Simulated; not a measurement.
# Bands of 1T-CoCl₂ under 1T-TiSSe along high-symmetry lines by spin

1T-CoCl₂ under 1T-TiSSe; a = 3.488 Å in the plane. Calculated with the PBE+U functional (a plane-wave cutoff of 420 eV and 18 × 18 × 1 k-points). The cell of 6 atoms carries a moment of 3.00 μB. Zero is the Fermi level, the same for both spins.

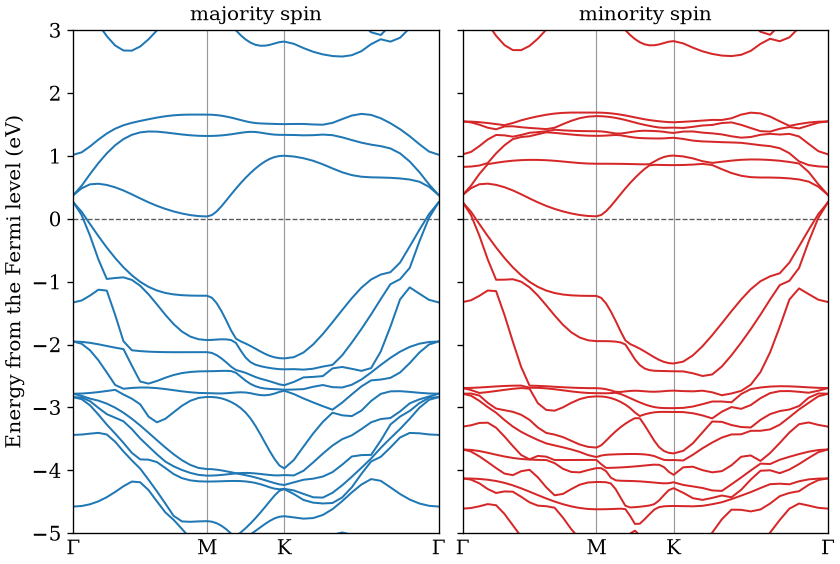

Two majority bands cross the Fermi level. Two minority bands cross the Fermi level. The bands are those of this one magnetic state; whether another order of the moments lies lower isn't tested here. Spin–orbit coupling isn't included.

The run (SCF, bands and DOS, PBE+U-D3(BJ), spin-polarised, TiCoSeSCl2, 6 atoms, k-mesh 18×18×1, cutoff 420 eV) took 3.5 min on 4 threads of Arm Neoverse V1, shared host.
